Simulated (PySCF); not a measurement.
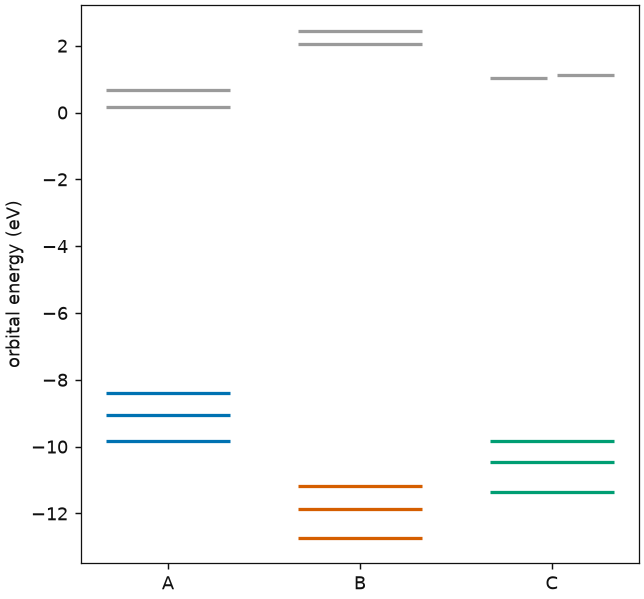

Frontier orbital energies of C₂H₇BO, SMILES CBOC at one geometry, def2-SVPD, PySCF, at a PBE0-D3(BJ)/def2-SVP geometry (no frequency check). Empty levels are grey, levels within 0.1 eV stand side by side; all columns show the same few orbitals around the gap.

The columns come from BHandHLYP, LC-wPBE and PBE0. Which is which?

Answer. A: PBE0 (HOMO −8.38, LUMO 0.16, separation 8.54 eV)
B: LC-wPBE (HOMO −11.18, LUMO 2.04, separation 13.22 eV)
C: BHandHLYP (HOMO −9.82, LUMO 1.04, separation 10.85 eV)

Limits of at least one run: empty levels above zero depend strongly on the basis; one conformer of a flexible molecule.

Time and hardware: 3 timed runs behind this (inputs of 11 atoms) took 23 to 37 s of wall time each, on one thread of Intel Xeon 6975P-C. The hosts were shared, so the times are rough.
